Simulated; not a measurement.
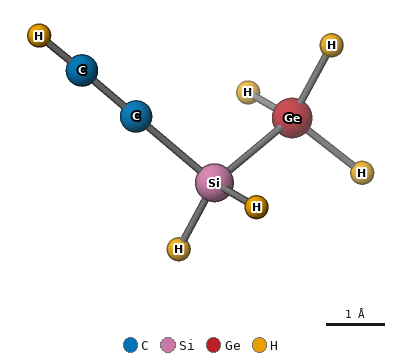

Starting structure of C$_{2}$H$_{6}$GeSi (coarse preliminary run). A ball-and-stick model, seen at a tilt.

The start comes from a force field.

Level of theory: RKS PBE-D4/def2-SVP.

Input file:
```yaml
crystal:
  periodic: [false, false, false]
  atoms:
    - {symbol: C, position_ang: [2.731400, -0.372400, 0.329500]}
    - {symbol: C, position_ang: [1.618200, 0.128800, -0.023300]}
    - {symbol: Si, position_ang: [-0.010000, 0.823400, -0.547600]}
    - {symbol: Ge, position_ang: [-1.605700, -0.516700, 0.256200]}
    - {symbol: H, position_ang: [3.616700, -0.738000, 0.598700]}
    - {symbol: H, position_ang: [-0.126600, 2.191800, 0.018100]}
    - {symbol: H, position_ang: [-0.013400, 0.880800, -1.997600]}
    - {symbol: H, position_ang: [-1.478500, -1.937700, -0.328900]}
    - {symbol: H, position_ang: [-1.603900, -0.571000, 1.849100]}
    - {symbol: H, position_ang: [-3.045100, 0.059800, -0.151200]}
basis:
  gaussian: {orbitals: def2-SVP}
hamiltonian: {xc: pbe, dispersion: d4}
relax: {f_tol: 0.03, max_steps: 200}
```

Where does the relaxation end?

Answer. The atom that moves furthest after the best rigid fit is Ge4 (0.10 Å). By element the largest moves are Ge 0.10 Å, H 0.10 Å, Si 0.07 Å, C 0.06 Å. Some distances before and after: Si3–Ge4 2.233 → 2.395 Å, C1–H5 0.995 → 1.083 Å, Si3–H7 1.451 → 1.505 Å, Ge4–H10 1.603 → 1.553 Å. Bond angles that change, for instance: H9–Ge4–H10 105.5° → 108.6°, Si3–Ge4–H9 112.3° → 110.1°, Ge4–Si3–H7 112.4° → 110.4°. The energy falls by 46.4 kJ/mol in 4 geometry steps. Largest force component: 7.1 eV/Å at the start, 0.024 eV/Å at the end.

Step by step:

```tsv
step	E − E(0), kJ/mol	largest force component, eV/Å
0	0.00	7.0660
1	-44.65	0.5902
2	-46.18	0.1209
3	-46.34	0.0377
4	-46.36	0.0244
```

Final geometry:

```xyz
10

C     2.7353   -0.3466    0.3188
C     1.6728    0.1597   -0.0357
Si    0.0539    0.8592   -0.5509
Ge   -1.6979   -0.5459    0.2820
H     3.6808   -0.7746    0.6269
H    -0.0873    2.2513    0.0025
H    -0.0013    0.9304   -2.0529
H    -1.5504   -1.9822   -0.2833
H    -1.6364   -0.6126    1.8301
H    -3.0864    0.0100   -0.1345
```

The end point in the same view:

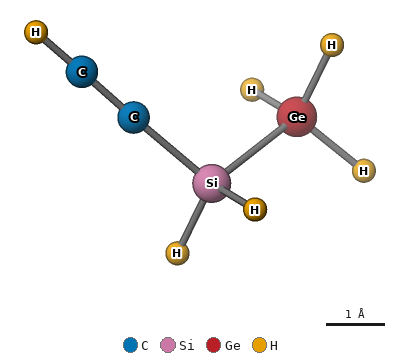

Run time: a run of the calculation behind this (10 atoms in its input) took 9.5 s of wall time on 4 threads of Arm Neoverse N1. Launch command: `dft run in.yaml --threads 4 --pin off --events-out ev --progress --plain --max-ram 10444MiB`. The host was shared, and the program was a development build.
